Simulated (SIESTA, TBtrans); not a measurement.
# Green-function transport: 9 atomic layers of ZnSe(001), Se-terminated, between Fe(100) leads (relaxed at zero bias, lead layers held), part 2 of 4

Aim: how much does the transmission of 9 atomic layers of ZnSe(001), Se-terminated, between Fe(100) leads (relaxed at zero bias, lead layers held) hang on the level of theory, and what does each level cost? The current runs along the third cell vector; the first and last atoms are layers of the leads.

SIESTA 5.4.2 and TBtrans 5.4.2; PBE, numerical atomic orbitals (DZP), PseudoDojo norm-conserving files converted to PSML; other levels are named step by step (the session's first sound run).

So far. Step 2 (Relaxation with the leads held): The path lists 8 of the run's 9 geometries; the energy of the last one is missing from the table. From the first geometry to the last the energy changes by -0.115 eV. Step 3 (One principal layer of the lead): SIESTA lists orbital radii in bohr. The longest on the lead's atoms, 6.58 bohr, is 3.48 Å, so two such orbitals overlap up to 6.96 Å; the nearest atoms of layers two apart are 10.11 Å apart.

**4. The junction at zero bias, case PBE, DZP, periodic**

This step: PBE, numerical atomic orbitals (DZP), PseudoDojo norm-conserving files converted to PSML; periodic run of the junction (SIESTA 5.4.2).

System of this step: 9 atomic layers of ZnSe(001), Se-terminated, between Fe(100) leads as built, then relaxed. The cell holds 43 atoms: 34 Fe, 5 Se and 4 Zn. Its edges and angles: a = 4.002 Å, b = 4.002 Å, c = 37.584 Å, α = 90.0°, β = 90.0°, γ = 90.0°. Regions: left electrode layer, 12 atoms (12 Fe); scattering region, 19 atoms (10 Fe, 5 Se and 4 Zn); right electrode layer, 12 atoms (12 Fe). The structure's axis is c.

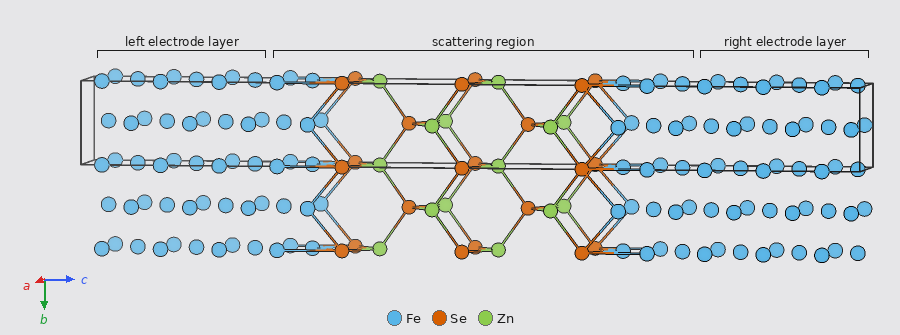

The cell of this step (iron blue, selenium orange, zinc green). 1×2×1 cells are drawn. Some periodic images of atoms are drawn too.

The junction runs as a periodic cell, and its Hamiltonian is saved for the transmission.

DEV.fdf reads:

```
SystemLabel DEV
NumberOfAtoms 43
NumberOfSpecies 3
%block ChemicalSpeciesLabel
  1 26 Fe
  2 34 Se
  3 30 Zn
%endblock ChemicalSpeciesLabel
LatticeConstant 1.0 Ang
%block LatticeVectors
  4.002224 0.000000 0.000000
  0.000000 4.002224 0.000000
  0.000000 0.000000 37.583970
%endblock LatticeVectors
AtomicCoordinatesFormat Ang
%block AtomicCoordinatesAndAtomicSpecies
  0.000000 0.000000 0.707500 1
  2.001112 2.001112 0.707500 1
  2.001112 0.000000 2.122500 1
  0.000000 2.001112 2.122500 1
  0.000000 0.000000 3.537500 1
  2.001112 2.001112 3.537500 1
  2.001112 0.000000 4.952500 1
  0.000000 2.001112 4.952500 1
  0.000000 0.000000 6.367500 1
  2.001112 2.001112 6.367500 1
  2.001112 0.000000 7.782500 1
  0.000000 2.001112 7.782500 1
  -0.000000 -0.000000 9.161392 1
  2.001112 2.001112 9.172107 1
  2.001112 -0.000000 10.553840 1
  0.000000 2.001112 10.635378 1
  -0.000000 0.000000 12.293785 2
  2.001112 0.000000 13.803257 3
  2.001112 2.001112 15.209587 2
  0.000000 2.001112 16.645211 3
  0.000000 -0.000000 18.083360 2
  2.001112 0.000000 19.522650 3
  2.001112 2.001112 20.959027 2
  -0.000000 2.001112 22.365798 3
  0.000000 0.000000 23.877209 2
  2.001112 0.000000 25.544329 1
  -0.000000 2.001112 25.628856 1
  0.000000 0.000000 27.022360 1
  2.001112 2.001112 27.014177 1
  2.001112 0.000000 28.410530 1
  0.000000 2.001112 28.411640 1
  0.000000 0.000000 29.801470 1
  2.001112 2.001112 29.801470 1
  2.001112 0.000000 31.216470 1
  0.000000 2.001112 31.216470 1
  0.000000 0.000000 32.631470 1
  2.001112 2.001112 32.631470 1
  2.001112 0.000000 34.046470 1
  0.000000 2.001112 34.046470 1
  0.000000 0.000000 35.461470 1
  2.001112 2.001112 35.461470 1
  2.001112 0.000000 36.876470 1
  0.000000 2.001112 36.876470 1
%endblock AtomicCoordinatesAndAtomicSpecies
%block DM.InitSpin
  1 2.50
  2 2.50
  3 2.50
  4 2.50
  5 2.50
  6 2.50
  7 2.50
  8 2.50
  9 2.50
  10 2.50
  11 2.50
  12 2.50
  13 2.50
  14 2.50
  15 2.50
  16 2.50
  26 2.50
  27 2.50
  28 2.50
  29 2.50
  30 2.50
  31 2.50
  32 2.50
  33 2.50
  34 2.50
  35 2.50
  36 2.50
  37 2.50
  38 2.50
  39 2.50
  40 2.50
  41 2.50
  42 2.50
  43 2.50
%endblock DM.InitSpin
XC.Functional GGA
XC.Authors PBE
PAO.BasisSize DZP
PAO.EnergyShift 0.01 Ry
PAO.SplitNorm 0.15
Mesh.Cutoff 300 Ry
ElectronicTemperature 300 K
Spin polarized
MaxSCFIterations 200
SCF.MustConverge true
SCF.DM.Tolerance 0.0001
SCF.H.Tolerance 0.001 eV
SCF.Mixer.Method Pulay
SCF.Mixer.Weight 0.05
SCF.Mixer.History 10
WriteMullikenPop 1
%block kgrid.MonkhorstPack
  6 0 0 0.0
  0 6 0 0.0
  0 0 2 0.0
%endblock kgrid.MonkhorstPack
%block TS.Elecs
  Left
  Right
%endblock TS.Elecs
%block TS.Elec.Left
  HS ELEC.TSHS
  DM-init bulk
  chemical-potential Left
  semi-inf-direction -A3
  electrode-position 1
  bulk true
  Eta 0.0001 eV
  Out-of-core true
  tbt.Out-of-core false
%endblock TS.Elec.Left
%block TS.Elec.Right
  HS ELEC.TSHS
  DM-init bulk
  chemical-potential Right
  semi-inf-direction +A3
  electrode-position end -1
  bulk true
  Eta 0.0001 eV
  Out-of-core true
  tbt.Out-of-core false
%endblock TS.Elec.Right
%block TS.ChemPots
  Left
  Right
%endblock TS.ChemPots
%block TS.ChemPot.Left
  mu V/2
  contour.eq
    begin
      C-Left
      T-Left
    end
%endblock TS.ChemPot.Left
%block TS.Contour.C-Left
  part circle
  from -150.0 eV + V/2 to -10 kT + V/2
  points 40
  method g-legendre
%endblock TS.Contour.C-Left
%block TS.Contour.T-Left
  part tail
  from prev to inf
  points 10
  method g-fermi
%endblock TS.Contour.T-Left
%block TS.ChemPot.Right
  mu -V/2
  contour.eq
    begin
      C-Right
      T-Right
    end
%endblock TS.ChemPot.Right
%block TS.Contour.C-Right
  part circle
  from -150.0 eV - V/2 to -10 kT - V/2
  points 40
  method g-legendre
%endblock TS.Contour.C-Right
%block TS.Contour.T-Right
  part tail
  from prev to inf
  points 10
  method g-fermi
%endblock TS.Contour.T-Right
TS.Elecs.Neglect.Principal true
TS.Contours.Eq.Pole 2.5 eV
%block TS.Contours.nEq
  neq
%endblock TS.Contours.nEq
%block TS.Contour.nEq.neq
  part line
  from -|V|/2 - 5 kT to |V|/2 + 5 kT
  delta 0.02 eV
  method mid-rule
%endblock TS.Contour.nEq.neq
Diag.ParallelOverK true
SaveElectrostaticPotential true
DM.UseSaveDM true
SolutionMethod diagon
TS.HS.Save true
```

Command:

```
$ OMP_NUM_THREADS=1 mpirun -n 4 siesta DEV.fdf > periodic.scf0.out
```

The program printed:

```text
[set-up: chosen lines alone; mixer, timer, moment and ruler lines and repeats of a warning are left out throughout]
                           *  WELCOME TO SIESTA  *
reinit: Reading from file DEV.fdf
reinit: System Label: DEV
Semicore shell(s) with  8 electrons included in the valence for Fe
Semicore shell(s) with 10 electrons included in the valence for Se
Semicore shell(s) with  8 electrons included in the valence for Zn
# WARNING: This information might be incomplete!
siesta: System type = bulk
initatomlists: Number of atoms, orbitals, and projectors:     43   812   774
redata: Spin configuration                          = collinear
redata: Mesh Cutoff                                 =   300.0000 Ry
redata: Max. number of SCF Iter                     =      200
Total number of electrons:   704.000000
siesta: k-grid: Number of k-points = 46
Attempting to read DM from file... Failed...
InitMesh: MESH = 48 x 48 x 400 = 921600
InitMesh: Mesh cutoff (required, used) =   300.000   313.052 Ry
[...]
iscf     Eharris(eV)        E_KS(eV)     FreeEng(eV)     dDmax    Ef(eV) dHmax(eV)
   scf:    1  -110850.542478  -140432.097702  -140432.273252  0.701788 -1.235646914.580277
   scf:    2  1949824.869883   489686.672954   489686.636807 64.964692  7.905825**********
   scf:    3  -109346.895483  -130602.216647  -130602.337757 61.859033  0.762644641.900896
   scf:    4   -96375.398162  -136794.491566  -136794.610430  0.988925 -0.381756**********
   scf:    5  -145185.763336  -143224.030146  -143224.136700  0.438935 -0.599749832.609153
   scf:    6  -157403.132170  -152797.930816  -152798.053304  0.648835 -1.211237308.028998
   scf:    7  -151182.624884  -154416.893931  -154416.963395  1.728309 -1.932636166.495764
   scf:    8  -154789.241634  -154683.745346  -154683.821670  0.191016 -2.123170129.218155
   scf:    9  -154963.975756  -155101.257088  -155101.342757  0.314195 -2.467300 29.749582
   scf:   10  -153731.129586  -154712.561527  -154712.639382  0.320021 -2.875172140.734945
   scf:   11  -153926.531118  -154941.850548  -154941.942840  0.353391 -3.964125 94.550907
   scf:   12  -154923.777043  -154934.615113  -154934.704668  0.017841 -4.010200 98.208703
   scf:   13  -154931.216732  -155129.489631  -155129.585788  0.276430 -3.983195 39.490958
   scf:   14  -155137.780996  -155135.168343  -155135.264363  0.030866 -3.769382 37.571337
   scf:   15  -155142.965320  -155142.249916  -155142.348546  0.047890 -3.940136 34.369128
   scf:   16  -155149.421446  -155146.238545  -155146.337508  0.016203 -3.900100 31.321549
   scf:   17  -155148.599173  -155160.042651  -155160.151699  0.061931 -3.595418  7.743611
   scf:   18  -155158.354802  -155160.011724  -155160.123065  0.041496 -3.549843 11.726967
   scf:   19  -155161.096634  -155160.626691  -155160.737048  0.006392 -3.531266  9.929055
   scf:   20  -155160.817507  -155162.427076  -155162.530809  0.040726 -3.580017  3.442931
   scf:   21  -155162.597585  -155162.660027  -155162.765020  0.017999 -3.567647  0.788668
   scf:   22  -155162.719304  -155162.694321  -155162.798348  0.004299 -3.569432  0.588228
   scf:   23  -155162.739050  -155162.721908  -155162.824788  0.005132 -3.562689  0.299286
   scf:   24  -155162.733437  -155162.728137  -155162.830546  0.002266 -3.562625  0.460783
[... further lines left out ...]
   scf:   34  -155162.810829  -155162.809848  -155162.905203  0.002175 -3.570377  0.082459
   scf:   35  -155162.810581  -155162.810260  -155162.905463  0.000661 -3.570083  0.030868
   scf:   36  -155162.811037  -155162.810660  -155162.905715  0.001116 -3.569909  0.041171
   scf:   37  -155162.811452  -155162.811052  -155162.905934  0.001115 -3.569733  0.035064
   scf:   38  -155162.811750  -155162.811396  -155162.906082  0.001146 -3.569620  0.030715
   scf:   39  -155162.811790  -155162.811591  -155162.906155  0.000674 -3.569540  0.027841
   scf:   40  -155162.812109  -155162.811844  -155162.906227  0.000908 -3.569318  0.021995
   scf:   41  -155162.812261  -155162.812054  -155162.906321  0.000847 -3.569102  0.015734
   scf:   42  -155162.812051  -155162.812053  -155162.906324  0.000048 -3.569107  0.010919
   scf:   43  -155162.812260  -155162.812157  -155162.906337  0.000438 -3.569019  0.013953
   scf:   44  -155162.812269  -155162.812214  -155162.906377  0.000272 -3.568933  0.009925
   scf:   45  -155162.812291  -155162.812253  -155162.906420  0.000239 -3.568826  0.013819
   scf:   46  -155162.812480  -155162.812366  -155162.906457  0.000533 -3.568681  0.007503
   scf:   47  -155162.812628  -155162.812496  -155162.906482  0.000587 -3.568521  0.005368
   scf:   48  -155162.812574  -155162.812535  -155162.906491  0.000172 -3.568470  0.004599
   scf:   49  -155162.812806  -155162.812668  -155162.906521  0.000675 -3.568305  0.005561
   scf:   50  -155162.812735  -155162.812701  -155162.906533  0.000217 -3.568290  0.005000
   scf:   51  -155162.812780  -155162.812740  -155162.906545  0.000258 -3.568249  0.003044
   scf:   52  -155162.812783  -155162.812761  -155162.906549  0.000128 -3.568251  0.002716
   scf:   53  -155162.812865  -155162.812813  -155162.906555  0.000253 -3.568308  0.002369
   scf:   54  -155162.812871  -155162.812842  -155162.906560  0.000187 -3.568360  0.001671
   scf:   55  -155162.812816  -155162.812829  -155162.906560  0.000051 -3.568438  0.001373
   scf:   56  -155162.812868  -155162.812848  -155162.906561  0.000095 -3.568436  0.001382
   scf:   57  -155162.812859  -155162.812854  -155162.906562  0.000051 -3.568485  0.000971
SCF Convergence by DM+H criterion
max |DM_out - DM_in|         :     0.0000506223
max |H_out - H_in|      (eV) :     0.0009712921
SCF cycle converged after 57 iterations
[...]
siesta: E_KS(eV) =          -155162.8129
[...]
Max    0.387178    constrained
[...]
[... cut ...]
[...]
siesta: Final energy (eV):
siesta:  Band Struct. =  -25775.493673
siesta:       Kinetic =   74145.832486
siesta:       Hartree =  190296.066539
siesta:         Edftu =       0.000000
siesta:       Eso     =       0.000000
siesta:    Ext. field =       0.000000
siesta:         Exch. =  -21023.845795
siesta:         Corr. =   -1189.016067
siesta:     Bulk bias =       0.000000
siesta:   Exch.-corr. =  -22212.861863
siesta:  Ion-electron = -458900.603694
siesta:       Ion-ion =   61508.753679
siesta:       Ekinion =       0.000000
siesta: D3 dispersion =       0.000000
siesta:         Total = -155162.812854
siesta:         Fermi =      -3.568485
[...]
WARNING: BASIS_ENTHALPY and BASIS_HARRIS_ENTHALPY files are deprecated. They will be removed in future releases.
[...]
Job completed
Job completed
```

It took 87 min on 4 MPI ranks of Intel Xeon Platinum 8259CL at 2.50GHz (Skylake/Cascade Lake), shared host; peak memory 1.8 GiB.

Numbers from this step:

```
free energy  : -155162.9066 eV
Fermi energy : -3.568 eV
orbitals     : 812
```

Mulliken moment by element, in μB:

```tsv
element	atoms	mean	spread (r.m.s.)	least	largest
Fe	34	2.33	0.22	2.19	2.93
Se	5	0.02	0.02	0.01	0.04
Zn	4	0.02	0.02	0.01	0.04
```

The atoms farthest from the mean of their element:

```tsv
atom	x, y, z (Å)	Mulliken moment (μB)
Fe26	2.00, 0.00, 25.54	2.93
Fe16	0.00, 2.00, 10.64	2.92
Fe27	0.00, 2.00, 25.63	2.87
Fe15	2.00, 0.00, 10.55	2.87
Fe42	2.00, 0.00, 36.88	2.19
Fe43	0.00, 2.00, 36.88	2.19
Fe3	2.00, 0.00, 2.12	2.21
Fe29	2.00, 2.00, 27.01	2.46
```

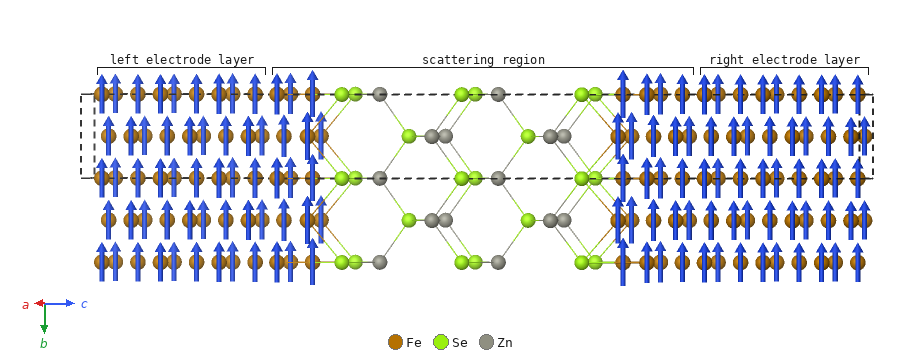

Mulliken moment as arrows, the longest 2.93 μB. Up and down stand for the sign. Arrows give size and sign along the axis of quantisation, drawn up and down the page. 1×2×1 cells are drawn. Some periodic images of atoms are drawn too.

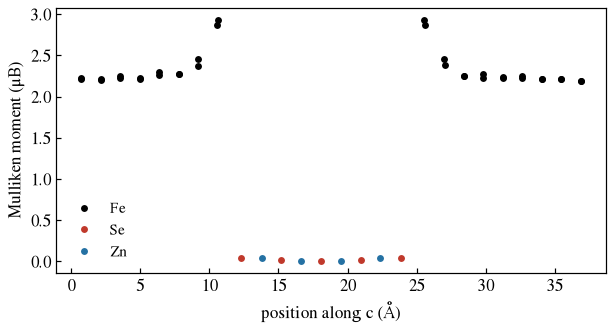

Mulliken moment along the cell.

This run is periodic; the leads' self-energies come in only at the next step.

(Continued in part 3 of 4.)

[Logs are printed without paths, hosts, clocks, repeated set-up lines and the standing remarks that a program may print on its own settings, such as how far it seeks lower states.]

[Hosts, paths, dates, database ids (printed as entryN), source tags and the programs' standing remarks are cut or masked in the printed files.]

[The hand estimate by Mott's formula is printed only where it lies within 25 % of the full integral.]
